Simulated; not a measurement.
# CrCl₃ bilayer from above and from the side

CrCl₃ bilayer; a = 5.897 Å in the plane. Cell and atoms were relaxed with PBEsol+U with D3(BJ) dispersion.

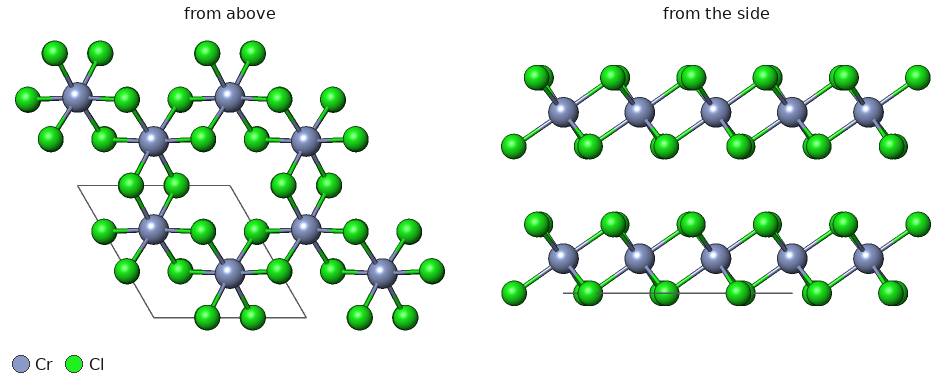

Two layers lie on one another. The gap between them, from the highest nuclei of one to the lowest of the next, measures 3.01 Å, and no bonds cross it. The closest atoms on its two sides are 3.51 Å apart. Around each Cr lie six Cl, at the corners of an octahedron, 2.33 Å away. Seen from above, the upper and lower neighbours of Cr show at different places, turned by about 60°, which tells the octahedron from a prism.

Cost of the run (cell relaxation, PBEsol+U-D3(BJ), spin-polarised, CrCl3, 16 atoms, k-mesh 6×6×1, cutoff 420 eV): 6.3 min of wall time on 4 threads of Intel Xeon Platinum 8488C (Sapphire Rapids), shared host.
